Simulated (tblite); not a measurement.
# Geometry relaxation, with input and output: C28H30Sn2

System: C28H30Sn2.
Method: GFN2-xTB geometry optimisation, gas phase (tblite 0.8.0).

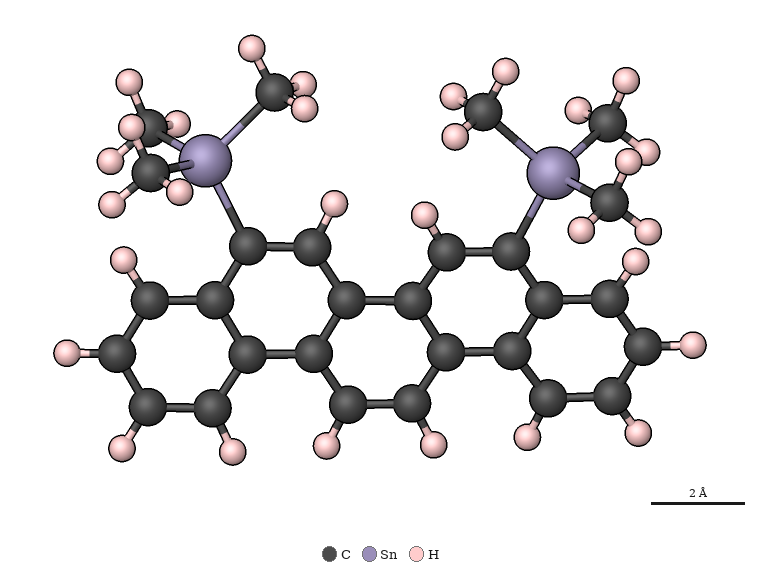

*The starting structure (ball-and-stick view, seen at a tilt). Sticks mark near contacts.*

Bond lengths as drawn: C–C 1.38 to 1.44 Å, C–H 1.07 to 1.12 Å and C–Sn 2.14 to 2.15 Å.

Input
```
{"job": {"kind": "relax", "xc": "GFN2-xTB", "basis": "xTB"}, "charge": 0, "multiplicity": 1}
C     -2.269300    -3.515900     0.689000
Sn    -3.770600    -2.038900     0.237400
C     -5.130300    -1.943700     1.891500
C     -4.799800    -2.644500    -1.539300
C     -2.848400    -0.130300    -0.057100
C     -1.466000    -0.091400     0.047900
C     -0.724900     1.099300    -0.136300
C     -1.439000     2.309700    -0.356100
C     -0.711600     3.509000    -0.391300
C      0.659700     3.535000    -0.222100
C      1.406000     2.353700    -0.051000
C      2.829100     2.371100     0.114000
C      3.569500     3.579100     0.241300
C      4.961500     3.561500     0.377900
C      5.643400     2.361600     0.414900
C      4.948300     1.156600     0.321200
C      3.547800     1.143200     0.172800
C      2.847900    -0.078500     0.077300
Sn     3.796400    -1.995900     0.110500
C      5.168500    -2.163300    -1.529800
C      4.833000    -2.269300     1.964000
C      2.325300    -3.545400    -0.075000
C      1.467300    -0.072300    -0.029300
C      0.704500     1.110200    -0.061400
C     -2.865400     2.278500    -0.518600
C     -3.630500     3.430000    -0.845200
C     -5.009600     3.371900    -0.985800
C     -5.679500     2.167000    -0.808000
C     -4.965600     1.012000    -0.506000
C     -3.562300     1.042800    -0.358900
H     -2.757500    -4.499800     0.831500
H     -1.741000    -3.226500     1.619400
H     -1.553100    -3.574500    -0.151400
H     -5.551000    -2.952300     2.085700
H     -4.596300    -1.584200     2.789700
H     -5.960100    -1.238000     1.649000
H     -5.201300    -3.673100    -1.395900
H     -4.090600    -2.640700    -2.389900
H     -5.634100    -1.954800    -1.741000
H     -0.995800    -1.010700     0.334700
H     -1.183100     4.470100    -0.508100
H      1.122800     4.504800    -0.267900
H      3.120200     4.553400     0.244000
H      5.506900     4.492600     0.470200
H      6.718600     2.352600     0.529400
H      5.526700     0.248600     0.351500
H      5.600700    -3.185300    -1.547400
H      5.979900    -1.417600    -1.417500
H      4.625300    -1.977800    -2.481900
H      5.253600    -3.299700     2.002100
H      5.659900    -1.544800     2.048300
H      4.133200    -2.128700     2.803400
H      1.603500    -3.472100     0.764200
H      1.784800    -3.435100    -1.041200
H      2.828400    -4.536600    -0.043000
H      1.005600    -1.038900    -0.153400
H     -3.174600     4.389100    -1.030000
H     -5.566000     4.270300    -1.236500
H     -6.755100     2.125100    -0.913500
H     -5.532000     0.103100    -0.386300
```

The first line tells a small driver script what to run in tblite; the rest is the geometry in Å.

Machine: 2 CPU threads, shared host.

Command:
```bash
OMP_NUM_THREADS=2 python <driver script> task.json out
```

Log
```
step      E/eV     max force
  0   -2158.40270    1.564
  1   -2158.68404    0.746
  2   -2158.76900    0.292
  3   -2158.80458    0.271
  4   -2158.84455    0.276
  5   -2158.88399    0.284
  6   -2158.90648    0.225
  7   -2158.92494    0.277
  8   -2158.94025    0.210
  9   -2158.95157    0.233
 10   -2158.95934    0.166
 11   -2158.96429    0.097
 12   -2158.96750    0.081
 13   -2158.96984    0.091
 14   -2158.97175    0.091
 15   -2158.97323    0.052
 16   -2158.97411    0.048
 17   -2158.97462    0.037
 18   -2158.97507    0.037
 19   -2158.97559    0.036
 20   -2158.97610    0.039
 21   -2158.97653    0.045
 22   -2158.97690    0.034
 23   -2158.97725    0.025
 24   -2158.97759    0.029
 25   -2158.97791    0.034
 26   -2158.97826    0.039
 27   -2158.97870    0.036
 28   -2158.97929    0.044
 29   -2158.98001    0.045
 30   -2158.98078    0.059
 31   -2158.98151    0.061
 32   -2158.98212    0.047
 33   -2158.98256    0.028
 34   -2158.98287    0.028
 35   -2158.98310    0.026
 36   -2158.98332    0.023
 37   -2158.98352    0.022
 38   -2158.98371    0.025
 39   -2158.98391    0.023
 40   -2158.98414    0.026
 41   -2158.98438    0.031
 42   -2158.98464    0.033
 43   -2158.98488    0.032
 44   -2158.98511    0.027
 45   -2158.98531    0.023
 46   -2158.98550    0.025
 47   -2158.98569    0.028
 48   -2158.98590    0.022
 49   -2158.98608    0.023
 50   -2158.98622    0.017
```

Trajectory as extended XYZ (Å, eV, eV/Å), 3 of the 24 frames kept, from step=0 to step=50
```
60
Properties=species:S:1:pos:R:3:forces:R:3 step=0 energy=-2158.40270
C    -2.2693   -3.5159    0.6890    0.4910  -0.3560   0.1670
Sn   -3.7706   -2.0389    0.2374    0.0630   0.0120   0.1010
C    -5.1303   -1.9437    1.8915   -0.8090   0.0970   0.5590
C    -4.7998   -2.6445   -1.5393   -0.3910  -0.5210  -0.6530
C    -2.8484   -0.1303   -0.0571    1.5560  -0.0130   0.1630
C    -1.4660   -0.0914    0.0479   -1.2540   0.2480  -0.1480
C    -0.7249    1.0993   -0.1363   -0.2060   0.1840   0.0000
C    -1.4390    2.3097   -0.3561    0.0220  -0.3490   0.0300
C    -0.7116    3.5090   -0.3913    1.0230   0.1430   0.1390
C     0.6597    3.5350   -0.2221   -0.9040  -0.1370  -0.1240
C     1.4060    2.3537   -0.0510   -0.3170  -0.3350  -0.0220
C     2.8291    2.3711    0.1140    0.5890   0.5780   0.1110
C     3.5695    3.5791    0.2413    0.9950  -0.6770  -0.0120
C     4.9615    3.5615    0.3779   -1.2070   0.2460  -0.0440
C     5.6434    2.3616    0.4149   -0.2320  -1.1780  -0.0400
C     4.9483    1.1566    0.3212    0.2830   1.2780  -0.0030
C     3.5478    1.1432    0.1728    0.4500   0.2550   0.1060
C     2.8479   -0.0785    0.0773   -1.4020   0.1020  -0.1310
Sn    3.7964   -1.9959    0.1105    0.0480   0.0850  -0.0720
C     5.1685   -2.1633   -1.5298    0.5190  -0.1140  -0.7340
C     4.8330   -2.2693    1.9640    0.5520  -0.3850   0.6760
C     2.3253   -3.5454   -0.0750   -0.6570  -0.5660  -0.1290
C     1.4673   -0.0723   -0.0293    1.1150  -0.1880   0.0270
C     0.7045    1.1102   -0.0614    0.2480   0.6800   0.0040
C    -2.8654    2.2785   -0.5186   -0.5540   0.2440  -0.0920
C    -3.6305    3.4300   -0.8452   -0.4400  -0.4500   0.0070
C    -5.0096    3.3719   -0.9858    0.6420   0.0720   0.0620
C    -5.6795    2.1670   -0.8080    0.3770  -0.7830   0.1990
C    -4.9656    1.0120   -0.5060   -0.2630   1.1870  -0.2330
C    -3.5623    1.0428   -0.3589   -0.5370   0.5010  -0.2290
H    -2.7575   -4.4998    0.8315    0.4980   0.6330  -0.0760
H    -1.7410   -3.2265    1.6194   -0.2170  -0.4090  -0.6510
H    -1.5531   -3.5745   -0.1514   -0.3080  -0.1650   0.6490
H    -5.5510   -2.9523    2.0857    0.2140   0.8130   0.0080
H    -4.5963   -1.5842    2.7897   -0.4990  -0.2430  -0.4480
H    -5.9601   -1.2380    1.6490    0.6080  -0.6520   0.4390
H    -5.2013   -3.6731   -1.3959    0.2670   0.8180  -0.2960
H    -4.0906   -2.6407   -2.3899   -0.6490  -0.0560   0.4290
H    -5.6341   -1.9548   -1.7410    0.3980  -0.4780  -0.1250
H    -0.9958   -1.0107    0.3347    0.3910  -0.0390  -0.0630
H    -1.1831    4.4701   -0.5081   -0.2550  -0.0860  -0.0900
H     1.1228    4.5048   -0.2679    0.2340  -0.0290   0.0930
H     3.1202    4.5534    0.2440   -0.3600  -0.0060  -0.0530
H     5.5069    4.4926    0.4702   -0.1100  -0.0580  -0.0160
H     6.7186    2.3526    0.5294   -0.0310  -0.0210  -0.0230
H     5.5267    0.2486    0.3515   -0.1850  -0.1180   0.0150
H     5.6007   -3.1853   -1.5474   -0.2070   0.7940  -0.1370
H     5.9799   -1.4176   -1.4175   -0.4510  -0.5950  -0.2910
H     4.6253   -1.9778   -2.4819    0.5900  -0.1640   0.6240
H     5.2536   -3.2997    2.0021   -0.2960   0.8390   0.1340
H     5.6599   -1.5448    2.0483   -0.4180  -0.4610   0.1580
H     4.1332   -2.1287    2.8034    0.5180  -0.1120  -0.3150
H     1.6035   -3.4721    0.7642    0.3870  -0.2620  -0.6600
H     1.7848   -3.4351   -1.0412    0.3050  -0.2910   0.7900
H     2.8284   -4.5366   -0.0430   -0.5550   0.7320  -0.0500
H     1.0056   -1.0389   -0.1534   -0.2820   0.1250   0.0950
H    -3.1746    4.3891   -1.0300    0.2240  -0.0800   0.0970
H    -5.5660    4.2703   -1.2365    0.1260  -0.1630   0.0380
H    -6.7551    2.1251   -0.9135    0.0540  -0.0170   0.0080
H    -5.5320    0.1031   -0.3863    0.2080  -0.1130   0.0320
60
Properties=species:S:1:pos:R:3:forces:R:3 step=21 energy=-2158.97653
C    -2.2289   -3.5384    0.6990   -0.0060   0.0120  -0.0030
Sn   -3.7861   -2.0509    0.2457   -0.0050   0.0000  -0.0020
C    -5.1848   -1.9524    1.9473    0.0090  -0.0050  -0.0130
C    -4.8361   -2.6807   -1.5882    0.0080  -0.0020   0.0120
C    -2.8132   -0.1096   -0.0669   -0.0110  -0.0430   0.0070
C    -1.4599   -0.0594    0.0237   -0.0220  -0.0020  -0.0090
C    -0.7237    1.1412   -0.1409   -0.0040   0.0010  -0.0090
C    -1.4316    2.3373   -0.3604   -0.0070   0.0030  -0.0070
C    -0.7009    3.5436   -0.3987    0.0070   0.0060   0.0050
C     0.6487    3.5689   -0.2188   -0.0120   0.0060  -0.0060
C     1.3966    2.3845   -0.0501    0.0070   0.0120   0.0040
C     2.8251    2.3952    0.1117    0.0160  -0.0020   0.0030
C     3.5658    3.5844    0.2276    0.0190   0.0030  -0.0100
C     4.9288    3.5724    0.3774    0.0040   0.0050   0.0070
C     5.6211    2.3616    0.4153    0.0020  -0.0030   0.0040
C     4.9259    1.1881    0.3175   -0.0100   0.0040  -0.0080
C     3.5313    1.1687    0.1726   -0.0080  -0.0200   0.0050
C     2.8137   -0.0557    0.0821    0.0150  -0.0420  -0.0030
Sn    3.8159   -2.0070    0.1075    0.0050  -0.0030   0.0000
C     5.2173   -2.1834   -1.5856   -0.0090  -0.0030   0.0100
C     4.8734   -2.2959    2.0205   -0.0070  -0.0050  -0.0100
C     2.2820   -3.5737   -0.0800    0.0040   0.0100   0.0000
C     1.4599   -0.0415   -0.0142    0.0190  -0.0030   0.0100
C     0.7060    1.1585   -0.0585    0.0110   0.0090   0.0080
C    -2.8597    2.2989   -0.5210   -0.0150  -0.0080   0.0050
C    -3.6175    3.4389   -0.8404   -0.0060   0.0030   0.0030
C    -4.9799    3.3814   -0.9842   -0.0050   0.0090  -0.0030
C    -5.6546    2.1729   -0.8090    0.0000   0.0000  -0.0070
C    -4.9425    1.0443   -0.5102    0.0030   0.0100   0.0000
C    -3.5478    1.0703   -0.3673    0.0020  -0.0210   0.0040
H    -2.6896   -4.5089    0.8415   -0.0060   0.0070   0.0000
H    -1.6959   -3.2807    1.6071    0.0070   0.0060  -0.0040
H    -1.5164   -3.6197   -0.1139    0.0050   0.0050   0.0010
H    -5.5957   -2.9336    2.1524    0.0070  -0.0050  -0.0050
H    -4.6628   -1.6036    2.8309   -0.0050  -0.0060   0.0020
H    -6.0017   -1.2711    1.7402   -0.0020  -0.0100   0.0110
H    -5.2271   -3.6842   -1.4707    0.0030  -0.0010   0.0080
H    -4.1477   -2.6736   -2.4255   -0.0020  -0.0070   0.0000
H    -5.6584   -2.0126   -1.8161   -0.0030  -0.0160  -0.0040
H    -0.9268   -0.9647    0.2650   -0.0060   0.0040  -0.0150
H    -1.2128    4.4805   -0.5478   -0.0170  -0.0020  -0.0020
H     1.1463    4.5251   -0.2335    0.0210  -0.0030   0.0020
H     3.0613    4.5371    0.2122   -0.0070   0.0060  -0.0060
H     5.4712    4.5015    0.4711   -0.0010   0.0180  -0.0070
H     6.6951    2.3524    0.5269    0.0070   0.0200   0.0030
H     5.4547    0.2467    0.3542    0.0010   0.0140   0.0040
H     5.6450   -3.1782   -1.6168   -0.0080  -0.0060   0.0070
H     6.0223   -1.4630   -1.5004    0.0040  -0.0090  -0.0080
H     4.6929   -2.0026   -2.5168    0.0030  -0.0060  -0.0010
H     5.2790   -3.2989    2.0769   -0.0030  -0.0040  -0.0080
H     5.6860   -1.5870    2.1282    0.0020  -0.0140   0.0080
H     4.1844   -2.1549    2.8453    0.0020  -0.0050   0.0030
H     1.5696   -3.5240    0.7356   -0.0060   0.0050  -0.0030
H     1.7465   -3.4859   -1.0184   -0.0090   0.0090   0.0020
H     2.7571   -4.5473   -0.0531    0.0090   0.0060   0.0010
H     0.9399   -0.9824   -0.0945    0.0100   0.0060   0.0140
H    -3.1256    4.3862   -0.9925    0.0010   0.0120   0.0050
H    -5.5346    4.2728   -1.2368   -0.0050   0.0180   0.0020
H    -6.7283    2.1292   -0.9151   -0.0100   0.0180  -0.0060
H    -5.4582    0.1037   -0.3826    0.0010   0.0080  -0.0040
60
Properties=species:S:1:pos:R:3:forces:R:3 step=50 energy=-2158.98622
C    -2.2151   -3.5014    0.6894    0.0070  -0.0050   0.0000
Sn   -3.7897   -2.0414    0.2277   -0.0040  -0.0130  -0.0020
C    -5.1753   -1.9956    1.9395   -0.0020  -0.0010   0.0030
C    -4.8417   -2.7366   -1.5787   -0.0010  -0.0040  -0.0040
C    -2.8200   -0.1009   -0.0948    0.0040   0.0080  -0.0020
C    -1.4656   -0.0556   -0.0097    0.0120   0.0070  -0.0030
C    -0.7235    1.1457   -0.1486    0.0030   0.0050  -0.0020
C    -1.4301    2.3453   -0.3558   -0.0020  -0.0020   0.0010
C    -0.7015    3.5531   -0.3913    0.0000  -0.0070  -0.0040
C     0.6496    3.5773   -0.2289    0.0010  -0.0090   0.0040
C     1.3959    2.3923   -0.0564    0.0040  -0.0010   0.0010
C     2.8242    2.4088    0.1043    0.0010  -0.0010  -0.0050
C     3.5577    3.6040    0.2020    0.0080   0.0000   0.0010
C     4.9195    3.6020    0.3562    0.0150   0.0010  -0.0020
C     5.6173    2.3950    0.4149    0.0100   0.0000   0.0040
C     4.9296    1.2156    0.3297   -0.0040   0.0010   0.0040
C     3.5355    1.1860    0.1808   -0.0030   0.0000  -0.0020
C     2.8216   -0.0417    0.1077   -0.0090   0.0050   0.0010
Sn    3.8197   -1.9944    0.1246    0.0050  -0.0140   0.0050
C     5.2066   -2.2245   -1.5710    0.0020  -0.0010  -0.0020
C     4.8791   -2.3524    2.0227    0.0000  -0.0040   0.0040
C     2.2676   -3.5354   -0.0770   -0.0050  -0.0040   0.0000
C     1.4668   -0.0317    0.0171   -0.0080   0.0110   0.0020
C     0.7072    1.1647   -0.0526   -0.0060   0.0000   0.0010
C    -2.8583    2.3130   -0.5150   -0.0020   0.0040   0.0030
C    -3.6089    3.4626   -0.8175   -0.0110  -0.0010   0.0000
C    -4.9704    3.4141   -0.9671   -0.0150   0.0010   0.0000
C    -5.6506    2.2053   -0.8153   -0.0100  -0.0020  -0.0020
C    -4.9461    1.0685   -0.5280    0.0030   0.0000  -0.0020
C    -3.5518    1.0852   -0.3778    0.0050   0.0010   0.0000
H    -2.6673   -4.4729    0.8517    0.0060  -0.0010   0.0010
H    -1.6773   -3.2248    1.5892    0.0100   0.0000  -0.0070
H    -1.5079   -3.5915   -0.1273    0.0080   0.0000   0.0050
H    -5.5562   -2.9935    2.1224    0.0010   0.0000  -0.0020
H    -4.6561   -1.6569    2.8286   -0.0010   0.0030  -0.0040
H    -6.0141   -1.3341    1.7582    0.0050   0.0010  -0.0020
H    -5.2051   -3.7453   -1.4223   -0.0010   0.0010   0.0020
H    -4.1625   -2.7420   -2.4233   -0.0030   0.0010  -0.0020
H    -5.6843   -2.0991   -1.8196    0.0030  -0.0060   0.0000
H    -0.9332   -0.9690    0.2005   -0.0140   0.0070   0.0050
H    -1.2187    4.4887   -0.5305    0.0140   0.0010  -0.0050
H     1.1532    4.5303   -0.2541   -0.0160   0.0010   0.0050
H     3.0493    4.5545    0.1701    0.0010  -0.0060  -0.0030
H     5.4541    4.5370    0.4352    0.0150   0.0040  -0.0030
H     6.6906    2.3967    0.5325    0.0130   0.0010   0.0020
H     5.4627    0.2771    0.3857    0.0030   0.0080  -0.0040
H     5.6041   -3.2326   -1.5783   -0.0010   0.0010   0.0020
H     6.0341   -1.5277   -1.5090   -0.0040   0.0010   0.0020
H     4.6829   -2.0541   -2.5045    0.0010   0.0040   0.0020
H     5.2569   -3.3678    2.0420    0.0010   0.0000  -0.0020
H     5.7125   -1.6713    2.1492   -0.0040  -0.0050   0.0010
H     4.1989   -2.2219    2.8565    0.0040   0.0020   0.0010
H     1.5602   -3.4940    0.7435   -0.0080  -0.0020  -0.0070
H     1.7278   -3.4261   -1.0110   -0.0120   0.0010   0.0080
H     2.7344   -4.5135   -0.0701   -0.0060  -0.0010   0.0000
H     0.9481   -0.9754   -0.0321    0.0140   0.0060  -0.0060
H    -3.1145    4.4115   -0.9514    0.0010  -0.0070   0.0040
H    -5.5188    4.3132   -1.2064   -0.0130   0.0050   0.0020
H    -6.7237    2.1717   -0.9302   -0.0110  -0.0030  -0.0020
H    -5.4654    0.1268   -0.4197   -0.0030   0.0090   0.0020
```

Results in brief

- outcome: converged
- total energy: −2158.9862 eV
- HOMO: −9.96 eV
- LUMO: −7.33 eV
- point group: C2
- dipole moment: 0.20 D
- wall time: 2.3 s (CPU time 3.1 s)
- peak memory: 0.19 GiB

Hardware used: 2 threads of Arm Neoverse V2. The machine was shared with other jobs.
